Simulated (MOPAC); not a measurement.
Frequency calculation of C$_{3}$H$_{5}$FZn (part 1 of 3)

System: C$_{3}$H$_{5}$FZn.
Method: PM7, closed shell, dispersion built in (MOPAC 23.2.5).

The geometry was optimised with PM7.

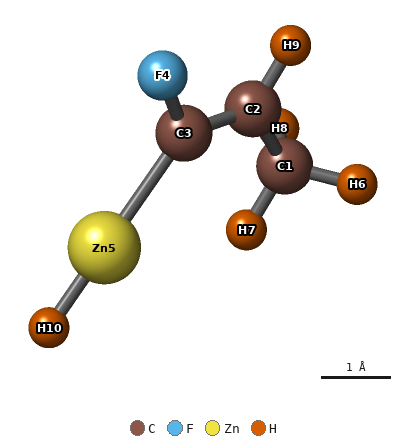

Fig. 1: The structure as given in the input (ball-and-stick view, seen at a tilt; atoms are numbered from 1 in the order of the input). Sticks mark near contacts. Bond lengths as drawn: C–C 1.34 to 1.49 Å, C–F 1.33 Å, C–H 1.09 to 1.10 Å, C–Zn 2.04 Å and H–Zn 1.43 Å.

## Input (input.mop)
```
PM7 THERMO FORCE AUX(PRECISION=6) T=10M THREADS=1
PM7 frequencies

C     -0.374092 1    -0.891479 1     0.999481 1
C      0.674749 1    -0.714694 1    -0.045482 1
C      0.706163 1     0.334384 1    -0.872704 1
F      1.701883 1     0.365722 1    -1.760723 1
Zn    -0.559761 1     1.932180 1    -0.992975 1
H      0.078414 1    -0.951521 1     2.000232 1
H     -1.108905 1    -0.077488 1     1.024608 1
H     -0.930464 1    -1.826738 1     0.839394 1
H      1.412318 1    -1.513443 1    -0.076666 1
H     -1.447408 1     3.046377 1    -1.072676 1
```

Launch command:
```bash
mopac input.mop
```

## Log
```
MOPAC v23.2.5
PM7 CALCULATION RESULTS

 *  PM7        - The PM7 Hamiltonian to be used
 *  FORCE      - FORCE CALCULATION SPECIFIED
 *  THREADS=1  - MULTI-THREADING NOT USED
 *  AUX        - OUTPUT AUXILIARY INFORMATION
 *  THERMO     - THERMODYNAMIC QUANTITIES TO BE CALCULATED
PM7 THERMO FORCE AUX(PRECISION=6) T=10M THREADS=1
 PM7 frequencies

   ATOM   CHEMICAL          X               Y               Z
  NUMBER   SYMBOL      (ANGSTROMS)     (ANGSTROMS)     (ANGSTROMS)

     1       C         -0.37409200  *  -0.89147900  *   0.99948100  *
     2       C          0.67474900  *  -0.71469400  *  -0.04548200  *
     3       C          0.70616300  *   0.33438400  *  -0.87270400  *
     4       F          1.70188300  *   0.36572200  *  -1.76072300  *
     5      Zn         -0.55976100  *   1.93218000  *  -0.99297500  *
     6       H          0.07841400  *  -0.95152100  *   2.00023200  *
     7       H         -1.10890500  *  -0.07748800  *   1.02460800  *
     8       H         -0.93046400  *  -1.82673800  *   0.83939400  *
     9       H          1.41231800  *  -1.51344300  *  -0.07666600  *
    10       H         -1.44740800  *   3.04637700  *  -1.07267600  *

          CARTESIAN COORDINATES

    NO.       ATOM           X           Y           Z

     1         C         -0.3741     -0.8915      0.9995
     2         C          0.6747     -0.7147     -0.0455
     3         C          0.7062      0.3344     -0.8727
     4         F          1.7019      0.3657     -1.7607
     5        Zn         -0.5598      1.9322     -0.9930
     6         H          0.0784     -0.9515      2.0002
     7         H         -1.1089     -0.0775      1.0246
     8         H         -0.9305     -1.8267      0.8394
     9         H          1.4123     -1.5134     -0.0767
    10         H         -1.4474      3.0464     -1.0727

           Empirical Formula: C3 H5 F Zn  =    10 atoms

      MOLECULAR POINT GROUP   :   Cs

      RHF CALCULATION, NO. OF DOUBLY OCCUPIED LEVELS = 13

          HEAT OF FORMATION =     -40.422851 KCALS/MOLE

          CARTESIAN COORDINATE DERIVATIVES

   NUMBER  ATOM         X            Y            Z

     1       C      0.000770     0.000177     0.001513
     2       C     -0.000599    -0.001924     0.000253
     3       C      0.001769     0.000424    -0.004373
     4       F      0.000052     0.001096     0.003299
     5      Zn     -0.000424    -0.000164    -0.001235
     6       H     -0.000122    -0.002012    -0.000543
     7       H     -0.001154     0.000167     0.002594
     8       H     -0.000184     0.002175    -0.001383
     9       H     -0.000388    -0.000211     0.000238
    10       H      0.000280     0.000271    -0.000363

 DIPOLE           X         Y         Z       TOTAL
 POINT-CHG.    -3.015     4.787    -0.001     5.657
 HYBRID         0.712    -1.896     0.000     2.025
 SUM           -2.303     2.891    -0.001     3.696

          GRADIENT NORM =   0.00793

          MOLECULAR WEIGHT =  125.45

          ROTATIONAL CONSTANTS IN CM(-1)

          A =    0.14275606   B =    0.07352207   C =    0.04897377

           PRINCIPAL MOMENTS OF INERTIA IN UNITS OF 10**(-40)*GRAM-CM**2

          A =      196.0880   B =      380.7394   C =      571.5866

          ORIENTATION OF MOLECULE IN FORCE CALCULATION

    NO.       ATOM         X         Y         Z

     1          C      -1.7410   -1.8815    0.0002
     2          C      -0.2499   -1.8815    0.0002
     3          C       0.4763   -0.7597    0.0002
     4          F       1.8028   -0.9064    0.0001
     5         Zn      -0.1404    1.1870   -0.0001
     6          H      -2.1311   -2.4104    0.8822
     7          H      -2.1790   -0.8759    0.0055
     8          H      -2.1310   -2.4012   -0.8874
     9          H       0.1961   -2.8735    0.0000
    10          H      -0.5769    2.5454   -0.0004

    FIRST DERIVATIVES WILL BE USED IN THE CALCULATION OF SECOND DERIVATIVES

          ESTIMATED TIME TO COMPLETE CALCULATION =        0.00 SECONDS

    FOR POINT-GROUP Cs   THERE ARE   2 UNIQUE SYMMETRY FUNCTIONS.

 STEP:   1 TIME =     0.00 SECS, INTEGRAL =      0.00 TIME LEFT:    600.00
 STEP:   2 TIME =     0.00 SECS, INTEGRAL =      0.00 TIME LEFT:    600.00
 STEP:   3 TIME =     0.00 SECS, INTEGRAL =      0.01 TIME LEFT:    599.99
 STEP:   4 TIME =     0.00 SECS, INTEGRAL =      0.01 TIME LEFT:    599.99
 STEP:   5 TIME =     0.00 SECS, INTEGRAL =      0.02 TIME LEFT:    599.98
 STEP:   6 TIME =     0.00 SECS, INTEGRAL =      0.02 TIME LEFT:    599.98
 STEP:   7 TIME =     0.00 SECS, INTEGRAL =      0.02 TIME LEFT:    599.98
 STEP:   8 TIME =     0.00 SECS, INTEGRAL =      0.03 TIME LEFT:    599.97
 STEP:   9 TIME =     0.00 SECS, INTEGRAL =      0.03 TIME LEFT:    599.97
 STEP:  10 TIME =     0.00 SECS, INTEGRAL =      0.04 TIME LEFT:    599.96
 STEP:  11 TIME =     0.00 SECS, INTEGRAL =      0.04 TIME LEFT:    599.96
 STEP:  12 TIME =     0.00 SECS, INTEGRAL =      0.04 TIME LEFT:    599.96
 STEP:  13 TIME =     0.00 SECS, INTEGRAL =      0.05 TIME LEFT:    599.95
 STEP:  14 TIME =     0.00 SECS, INTEGRAL =      0.05 TIME LEFT:    599.95
 STEP:  15 TIME =     0.00 SECS, INTEGRAL =      0.05 TIME LEFT:    599.95
 STEP:  16 TIME =     0.00 SECS, INTEGRAL =      0.05 TIME LEFT:    599.95
 STEP:  17 TIME =     0.00 SECS, INTEGRAL =      0.05 TIME LEFT:    599.95
 STEP:  18 TIME =     0.00 SECS, INTEGRAL =      0.06 TIME LEFT:    599.94
 STEP:  19 TIME =     0.00 SECS, INTEGRAL =      0.06 TIME LEFT:    599.94
 STEP:  20 TIME =     0.00 SECS, INTEGRAL =      0.07 TIME LEFT:    599.93
 STEP:  21 TIME =     0.00 SECS, INTEGRAL =      0.07 TIME LEFT:    599.93
 STEP:  22                       INTEGRAL =      0.07 TIME LEFT:    599.93
 STEP:  23                       INTEGRAL =      0.07 TIME LEFT:    599.93
 STEP:  24                       INTEGRAL =      0.07 TIME LEFT:    599.93
 STEP:  25 TIME =     0.00 SECS, INTEGRAL =      0.07 TIME LEFT:    599.93
 STEP:  26 TIME =     0.00 SECS, INTEGRAL =      0.07 TIME LEFT:    599.93
 STEP:  27 TIME =     0.00 SECS, INTEGRAL =      0.08 TIME LEFT:    599.92
 STEP:  28 TIME =     0.00 SECS, INTEGRAL =      0.08 TIME LEFT:    599.92
 STEP:  29 TIME =     0.00 SECS, INTEGRAL =      0.09 TIME LEFT:    599.91
 STEP:  30 TIME =     0.00 SECS, INTEGRAL =      0.09 TIME LEFT:    599.91

(To convert to Hartree/Bohr^2, multiply by (10^(-21) x N x a0^2)/(4.184 x 627.51) =  0.0642)

           FORCE MATRIX IN MILLIDYNES/ANGSTROM

                  C  1       C  2       C  3       F  4      Zn  5       H  6
 ------------------------------------------------------------------------------
     C    1  11.627314
     C    2   3.932938  16.702337
     C    3   0.786595  10.099185  16.514474
     F    4   0.169048   1.413397   7.658444   8.931252
    Zn    5   0.039661   0.234810   1.944816   0.342895   5.592969
     H    6   3.386765   0.727580   0.033045   0.022650   0.011159   4.201843
     H    7   3.386813   0.702767   0.049634   0.014792   0.043494   0.469042
     H    8   3.386563   0.727279   0.032844   0.022686   0.011180   0.470208
     H    9   0.702145   3.462790   0.866161   0.105752   0.051717   0.017275
     H   10   0.009326   0.013749   0.092505   0.019257   3.240764   0.001789

                  H  7       H  8       H  9       H 10
 ------------------------------------------------------
     H    7   4.192104
     H    8   0.469140   4.201843
     H    9   0.046132   0.017088   4.394561
     H   10   0.007283   0.001801   0.005234   3.294233

          HEAT OF FORMATION =     -40.422851 KCALS/MOLE

          ZERO POINT ENERGY      41.186 KCAL/MOL

         NOTE: SYSTEM IS NOT A GROUND STATE, THEREFORE ZERO POINT
         ENERGY IS NOT MEANINGFULL. ZERO POINT ENERGY PRINTED
         DOES NOT INCLUDE THE  1 IMAGINARY FREQUENCIES

           NORMAL COORDINATE ANALYSIS (Total motion = 1 Angstrom)

   Root No.       1         2         3         4         5         6         7         8

                 1 A"      1 A'      2 A"      2 A'      3 A"      3 A'      4 A"      4 A'

                 -72.4     119.5     219.2     275.3     338.8     388.4     428.8     436.0

           1   -0.0000    0.0124    0.0000   -0.0271   -0.0000    0.0272    0.0000   -0.0388
           2    0.0000    0.1322   -0.0000    0.0636    0.0000    0.0165   -0.0000   -0.0314
           3    0.0077   -0.0000   -0.0568   -0.0000    0.0226   -0.0000   -0.0129    0.0000
           4   -0.0000    0.0144    0.0000   -0.0190   -0.0000    0.0248    0.0000   -0.0370
           5    0.0000    0.0319    0.0000   -0.0309    0.0000   -0.0373   -0.0000    0.1140
           6    0.0079   -0.0000    0.1177    0.0000    0.0048    0.0000   -0.0027   -0.0000
           7   -0.0000    0.0609    0.0000   -0.0551    0.0000    0.0006   -0.0000    0.0302
           8    0.0000    0.0018    0.0000   -0.0137   -0.0000   -0.0213    0.0000    0.0665
           9    0.0096    0.0000   -0.0075    0.0000   -0.1365    0.0000    0.1435   -0.0000
          10    0.0000    0.0546    0.0000   -0.0392   -0.0000    0.0014    0.0000    0.0264
          11    0.0000   -0.0276    0.0000    0.1955    0.0000   -0.0164   -0.0000   -0.0006
          12    0.0031    0.0000   -0.0510   -0.0000    0.0500    0.0000   -0.0306   -0.0000
          13    0.0000   -0.0301   -0.0000    0.0293    0.0000   -0.0213    0.0000   -0.0005
          14   -0.0000   -0.0292    0.0000   -0.0640   -0.0000    0.0080   -0.0000   -0.0253
          15   -0.0054    0.0000    0.0056    0.0000   -0.0062   -0.0000   -0.0200    0.0000
          16   -0.0011   -0.0239   -0.1236   -0.0650    0.0171    0.0032   -0.0097    0.0301
          17   -0.2722    0.1608   -0.0041    0.0963   -0.0144    0.0362    0.0100   -0.0910
          18   -0.1547    0.0009   -0.1160    0.0012    0.0222    0.0006   -0.0113   -0.0022
          19   -0.0000    0.0778    0.0000    0.0433   -0.0000    0.0736    0.0000   -0.1706
          20    0.0000    0.1622   -0.0000    0.0963    0.0000    0.0385   -0.0000   -0.0939
          21    0.3207   -0.0000   -0.1161   -0.0000    0.0501   -0.0000   -0.0280    0.0000
          22    0.0011   -0.0239    0.1237   -0.0650   -0.0171    0.0032    0.0097    0.0300
          23    0.2722    0.1608    0.0040    0.0963    0.0144    0.0362   -0.0100   -0.0910
          24   -0.1547   -0.0009   -0.1160   -0.0013    0.0222   -0.0006   -0.0112    0.0022
          25   -0.0000   -0.0429    0.0000   -0.0437   -0.0000    0.0156    0.0000   -0.0122
          26   -0.0000    0.0087    0.0000   -0.0335    0.0000   -0.0372   -0.0000    0.1131
          27   -0.0022   -0.0000    0.2681    0.0000    0.1586    0.0000   -0.1634   -0.0000
          28    0.0000   -0.1067   -0.0000    0.1743   -0.0000    0.6304   -0.0000    0.2014
          29   -0.0000   -0.0535    0.0000   -0.0167    0.0000    0.2170    0.0001    0.0398
          30   -0.0172   -0.0000    0.0379    0.0000    0.5082   -0.0000    0.5631    0.0000

   Root No.       9        10        11        12        13        14        15        16

                 5 A'      5 A"      6 A'      6 A"      7 A'      8 A'      7 A"      9 A'

                 592.1     906.0    1026.7    1072.8    1209.4    1288.5    1291.9    1327.7

           1   -0.1068   -0.0000   -0.0280    0.0000   -0.1343   -0.0079    0.0000    0.0314
           2   -0.0321    0.0000   -0.0594   -0.0000    0.0426   -0.0411   -0.0000    0.0296
           3   -0.0000   -0.0280   -0.0000    0.0668    0.0000    0.0000   -0.0373    0.0000
           4   -0.0604   -0.0000    0.0077    0.0000    0.1413    0.0003    0.0000   -0.0750
           5   -0.0436   -0.0000    0.0080   -0.0000   -0.0716    0.0010   -0.0000   -0.0135
           6    0.0000   -0.0515   -0.0000   -0.0722    0.0000    0.0000   -0.0047    0.0000
           7    0.0697   -0.0000   -0.0010    0.0000   -0.0191   -0.0015    0.0000   -0.0535
           8   -0.1090    0.0000    0.0370    0.0000    0.0687   -0.0033    0.0000   -0.0393
           9    0.0000    0.0384    0.0000    0.0157   -0.0000   -0.0000    0.0003    0.0000
          10    0.1114   -0.0000    0.0125    0.0000    0.0113    0.0007    0.0000    0.0391
          11    0.0461   -0.0000   -0.0037    0.0000   -0.0113   -0.0001    0.0000   -0.0008
          12    0.0000   -0.0085    0.0000   -0.0009   -0.0000   -0.0000   -0.0001   -0.0000
          13   -0.0073    0.0000    0.0003   -0.0000    0.0008    0.0000   -0.0000   -0.0003
          14    0.0231    0.0000   -0.0019   -0.0000   -0.0019    0.0002   -0.0000    0.0008
          15   -0.0000    0.0003   -0.0000   -0.0001    0.0000    0.0000    0.0001   -0.0000
          16   -0.1060    0.1720   -0.1978   -0.2591   -0.0285    0.1159   -0.1578   -0.0011
          17   -0.0351    0.0002    0.1030   -0.0117   -0.0333    0.2931    0.2148    0.0080
          18   -0.0037    0.0637    0.0007   -0.0886   -0.0133    0.2392    0.0392   -0.0121
          19   -0.1005   -0.0000    0.2740    0.0000   -0.2875   -0.1360   -0.0000   -0.1191
          20   -0.0347    0.0000    0.1011   -0.0000   -0.0643   -0.0765    0.0000   -0.0304
          21   -0.0000    0.0772   -0.0001   -0.1089    0.0000    0.0000    0.4134    0.0000
          22   -0.1060   -0.1720   -0.1978    0.2591   -0.0285    0.1159    0.1579   -0.0011
          23   -0.0351   -0.0001    0.1030    0.0117   -0.0333    0.2931   -0.2148    0.0080
          24    0.0037    0.0637   -0.0009   -0.0886    0.0134   -0.2393    0.0393    0.0121
          25   -0.1585   -0.0000    0.1161    0.0000    0.2225   -0.0029    0.0000    0.5647
          26   -0.0881    0.0000    0.0593    0.0000   -0.0004   -0.0030    0.0000    0.2552
          27    0.0000    0.4280    0.0000    0.1855    0.0000   -0.0000    0.0042   -0.0000
          28    0.0089    0.0000    0.0027   -0.0000    0.0010    0.0009   -0.0000   -0.0026
          29    0.0273    0.0000   -0.0006   -0.0000   -0.0025    0.0002   -0.0000    0.0004
          30   -0.0000    0.0012   -0.0000    0.0017    0.0000    0.0000   -0.0011   -0.0000

   Root No.      17        18        19        20        21        22        23        24

                10 A'     11 A'     12 A'     13 A'     14 A'      8 A"     15 A'     16 A'

                1392.0    1394.1    1852.6    2372.1    2669.6    2672.3    2760.5    2775.7
```

The MOPAC run behind this (10 atoms in its input) took 0.12 s of wall time on one thread of Intel Xeon Platinum 8375C (Ice Lake). The host was shared, so the time is rough.
